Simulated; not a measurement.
# The band structure of honeycomb PbTe monolayer

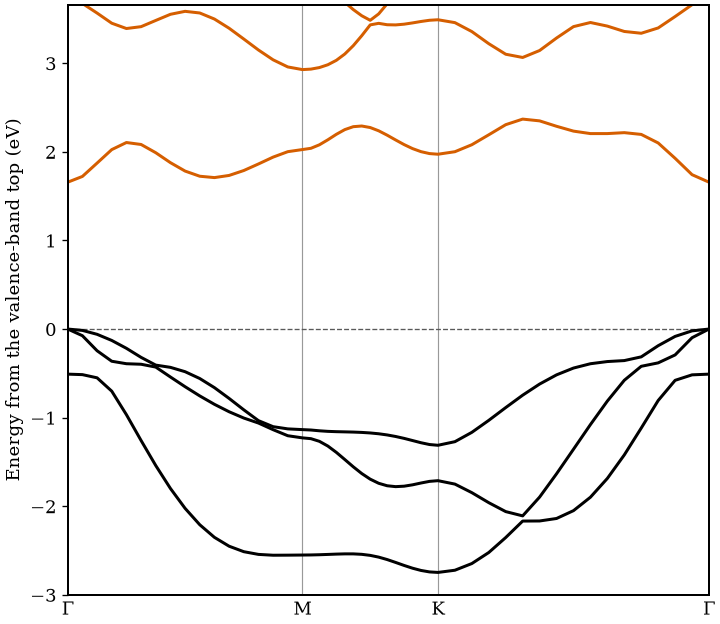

Honeycomb PbTe monolayer; a = 4.250 Å in the plane. The plot shows bands calculated with the PBE functional (a plane-wave cutoff of 420 eV and 12 × 12 × 1 k-points). Zero is the top of the valence band.

Both band edges lie at Γ on this path. The smallest gap on the path, 1.66 eV, is a vertical one to within 0.01 eV. The top valence bands (3 of them) reach down to −2.7 eV. PBE as a rule gives too small a gap, so the measured one is probably larger. Spin–orbit coupling is left out.

```
point  highest filled (eV)  lowest empty (eV)  difference (eV)
    Γ                 0.00               1.66             1.66
    M                −1.14               2.03             3.16
    K                −1.31               1.97             3.29
```

The run (SCF, bands and DOS, PBE-D3(BJ), TePb, 2 atoms, k-mesh 12×12×1, cutoff 420 eV) took 6.4 s on 2 threads of Intel Xeon 6975P-C (Granite Rapids), shared host.
